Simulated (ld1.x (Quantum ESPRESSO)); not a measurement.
Run report: Te, pseudopotential generation

Tellurium (Te, Z = 52), core [Kr] 4d10, reference valence 5s2 5p2 (an ion of charge +2), valence charge 6. Level asked for: PAW potential, PBEsol, scalar-relativistic, made with ld1.x (Quantum ESPRESSO) 7.5.

### Input
```
 &input
   title='Te', zed=52., rel=1, dft='PBESOL', iswitch=3,
   config='[Kr] 4d10 5s2 5p2 5d-2',
   nld=3, rlderiv=2.35, eminld=-4.0, emaxld=5.0, deld=0.02
 /
 &inputp
   pseudotype=3, lpaw=.true., tm=.true., lloc=-2, rcloc=1.85,
   nlcc=.true., new_core_ps=.true., rcore=1.60,
   which_augfun='BESSEL', rmatch_augfun=1.30,
   file_pseudopw='Te.UPF', file_wfcaegen='ae.wfc', file_wfcncgen='nc.wfc', file_beta='beta', file_chi='chi', file_wfcusgen='us.wfc'
 /
6
5S  1  0   2.00   0.00  1.60  1.85  0.0
5S  1  0   0.00  -0.95  1.60  1.85  0.0
5P  2  1   2.00   0.00  1.70  2.15  0.0
5P  2  1   0.00   0.65  1.70  2.15  0.0
5D  3  2  -2.00  -0.10  1.40  1.60  0.0
5D  3  2  -2.00   1.60  1.40  1.60  0.0
 &test
   configts(1)='5s2 5p2'
 /
```

Hardware: 1 CPU thread, shared host.

Command:
```bash
ld1.x < Te.in > Te.out
```

### Log
```
     Program LD1 v.7.5
     --------------------------- All-electron run ----------------------------

     Te
     scalar relativistic calculation

     atomic number is 52.00
     dft =PBESOL   lsd =0 sic =0 latt =0  beta=0.20 tr2=1.0E-14
     Exchange-correlation= PBESOL
                           (   1   4  10   8   0   0   0)
     mesh =1245 r(mesh) =  99.36066 a.u. xmin = -7.00 dx = 0.01250
     1 Ry =  13.60569312 eV, c = 137.03599908

     n l     nl                  e(Ry)          e(Ha)          e(eV)
     1 0     1S 1( 2.00)     -2324.9854     -1162.4927    -31633.0374
     2 0     2S 1( 2.00)      -357.7755      -178.8878     -4867.7838
     2 1     2P 1( 6.00)      -321.3703      -160.6852     -4372.4662
     3 0     3S 1( 2.00)       -72.3317       -36.1659      -984.1232
     3 1     3P 1( 6.00)       -60.4996       -30.2498      -823.1386
     4 0     4S 1( 2.00)       -13.4947        -6.7474      -183.6050
     4 1     4P 1( 6.00)        -9.8250        -4.9125      -133.6764
     3 2     3D 1(10.00)       -42.5979       -21.2989      -579.5734
     4 2     4D 1(10.00)        -4.4796        -2.2398       -60.9479
     5 0     5S 1( 2.00)        -2.4108        -1.2054       -32.8006
     5 1     5P 1( 2.00)        -1.6432        -0.8216       -22.3573

     final scf error:  4.4E-15 reached in  23 iterations

     Etot =  -13581.136391 Ry,   -6790.568195 Ha, -184780.773992 eV

     Ekin =   14229.064136 Ry,    7114.532068 Ha,  193596.280062 eV
     Encl =  -32789.411308 Ry,  -16394.705654 Ha, -446122.667935 eV
     Eh   =    5323.261141 Ry,    2661.630570 Ha,   72426.657497 eV
     Exc  =    -344.050360 Ry,    -172.025180 Ha,   -4681.043615 eV

     normalization and overlap integrals

     s(1S/1S) =  1.000000  <r> =   0.0278  <r2> =    0.0010  r(max) =   0.0178
     s(2S/2S) =  1.000000  <r> =   0.1199  <r2> =    0.0169  r(max) =   0.1014
     s(2P/2P) =  1.000000  <r> =   0.1048  <r2> =    0.0134  r(max) =   0.0810
     s(3S/3S) =  1.000000  <r> =   0.3223  <r2> =    0.1187  r(max) =   0.2934
     s(3P/3P) =  1.000000  <r> =   0.3204  <r2> =    0.1191  r(max) =   0.2861
     s(4S/4S) =  1.000000  <r> =   0.7645  <r2> =    0.6607  r(max) =   0.7038
     s(4P/4P) =  1.000000  <r> =   0.8208  <r2> =    0.7685  r(max) =   0.7399
     s(3D/3D) =  1.000000  <r> =   0.2969  <r2> =    0.1044  r(max) =   0.2372
     s(4D/4D) =  1.000000  <r> =   0.9686  <r2> =    1.1012  r(max) =   0.8076
     s(5S/5S) =  1.000000  <r> =   1.9727  <r2> =    4.3745  r(max) =   1.7529
     s(5P/5P) =  1.000000  <r> =   2.3345  <r2> =    6.1554  r(max) =   2.0365

     ------------------------ End of All-electron run ------------------------

     --------------------- Generating PAW atomic setup --------------------

      Generating local potential from pseudized AE potential:
      Matching radius rcloc =   1.8500
      Enforcing V''(0)=0 (lloc=-2)

      Local pseudo, rcloc= 1.866 Estimated cut-off energy=     8.98 Ry

      Computing core charge for nlcc:

       r > 1.61 : true rho core
      Core charge pseudized with two Bessel functions
      Integrated core pseudo-charge :  13.19
      Wfc-us  5S rcutus= 1.866  Estimated cut-off energy=    13.14 Ry
      Wfc-us  5S rcutus= 1.866  Estimated cut-off energy=    15.61 Ry
      Wfc-us  5P rcutus= 2.168  Estimated cut-off energy=    16.18 Ry
      Wfc-us  5P rcutus= 2.168  Estimated cut-off energy=    21.87 Ry
      Wfc-us  5D rcutus= 1.606  Estimated cut-off energy=    83.89 Ry
      Wfc-us  5D rcutus= 1.606  Estimated cut-off energy=    39.74 Ry

     Required augmentation: BESSEL   radius:    1.300000
     Suggested rho cutoff for augmentation:  57.43 Ry

 %%%%%%%%%%%%%%%%%%%%%%%%%%%%%%%%%%%%%%%%%%%%%%%%%%%%%%%%%%%%%%%%%%%%%%%%%%%%%%
     Error in routine new_paw_hamiltonian (1):
     negative rho
 %%%%%%%%%%%%%%%%%%%%%%%%%%%%%%%%%%%%%%%%%%%%%%%%%%%%%%%%%%%%%%%%%%%%%%%%%%%%%%

     stopping ...
```

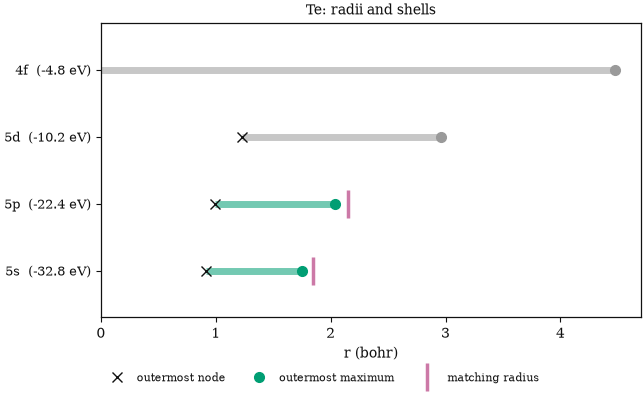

**Figure 1.** Outer shells of the all-electron reference atom: each bar runs from the outermost node (or the nucleus) to the outermost maximum of u(r); the tick is the radius chosen for the pseudo-wave. Shells without a tick have no pseudo-wave of their own. Levels, nodes and maxima are from ld1.x, scalar-relativistic.

- Radii against the shells: 5s: 1.85 bohr, outside the maximum; 5p: 2.15 bohr, outside the maximum.

### Outcome

| quantity | value |
| --- | --- |
| outcome | ended with an error |

### What went wrong

The generator stopped with the message “new_paw_hamiltonian: negative rho”. In words: the spherical valence density built from the smooth waves and the augmentation charge turned negative at some radius.

A run of the calculation behind this lasted 0.16 s of wall time on one thread (processor not recorded).
